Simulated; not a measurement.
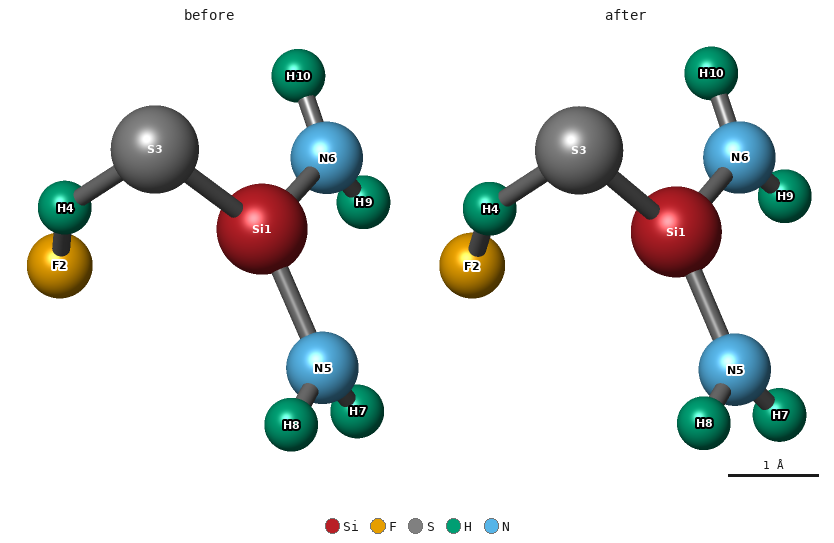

The structure of SiN₂H₅SF before (left) and after (right) a constrained relaxation, at one scale.

A ball-and-stick model, seen at a tilt.

The reaction that was planned forms F2–H4 and breaks Si1–F2, S3–H4 (atoms numbered from 1 in input order).

Theory: RKS PBE0-D4/def2-SVP. Set-up: held fixed: the distance between atoms 2 (F) and 4 (H), the distance between atoms 1 (Si) and 2 (F), the distance between atoms 3 (S) and 4 (H), counting from 1; force threshold 0.04 eV/Å; at most 150 steps.

### Describe what moved and what it gained.

The largest move after the best rigid fit is that of H7, 0.093 Å. Largest moves by element: H 0.093 Å, S 0.083 Å, Si 0.068 Å, N 0.056 Å, F 0.051 Å. Among the contacts that change: Si1–S3 2.044 → 2.017 Å, Si1–N5 1.696 → 1.682 Å, N5–H7 1.007 → 1.013 Å. Bond angles that change, for instance: Si1–S3–H4 74.5° → 70.8°, N5–Si1–N6 108.9° → 111.9°, Si1–N5–H7 122.1° → 124.8°. After 5 accepted moves (6 points after the start) the energy has fallen by 1.74 kcal/mol. Largest force component left free by the constraints: 0.54 eV/Å at the start, 0.0085 eV/Å at the end. The line search rejected the trial step at point 4 of the run, counted from 0. Cost: 13 s on 4 threads of Arm Neoverse V1, with other jobs on the host.
